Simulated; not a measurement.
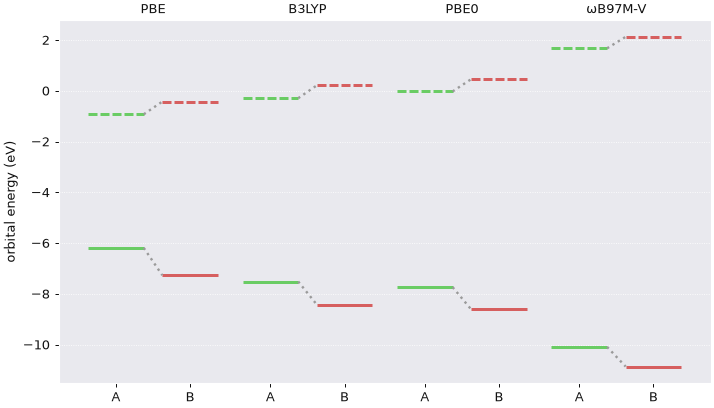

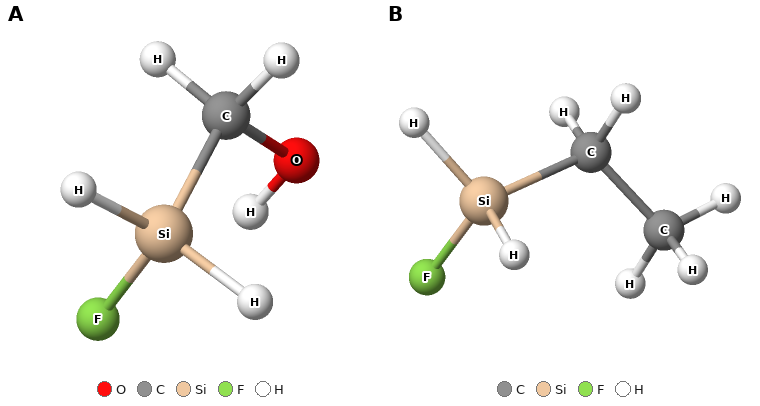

One change: A, CH₅FOSi (SMILES OC[SiH2]F), becomes B, C₂H₇FSi (SMILES CC[SiH2]F). OH on C is replaced by CH₃. HOMO (solid) and LUMO (dashed) computed in def2-TZVPP at PBE0-D4/def2-TZVP geometries, both minima by their frequencies, gas phase. Empty levels above zero depend strongly on the basis.

Question: What does the change do to HOMO and LUMO?

Answer: PBE: the HOMO falls by 1.08 eV, the LUMO rises by 0.50 eV, and the separation goes from 5.26 to 6.84 eV. B3LYP: the HOMO falls by 0.91 eV, the LUMO rises by 0.50 eV, and the separation goes from 7.22 to 8.63 eV. PBE0: the HOMO falls by 0.88 eV, the LUMO rises by 0.48 eV, and the separation goes from 7.71 to 9.07 eV. ωB97M-V: the HOMO falls by 0.77 eV, the LUMO rises by 0.45 eV, and the separation goes from 11.76 to 12.99 eV.

Question: Do the functionals agree on the effect?

Answer: They agree on the direction for both levels; the HOMO shift lies between −1.08 and −0.77 eV and the LUMO shift between 0.45 and 0.50 eV, while the separations themselves differ by up to 6.5 eV between functionals.

Caveats: one conformer of each flexible molecule.
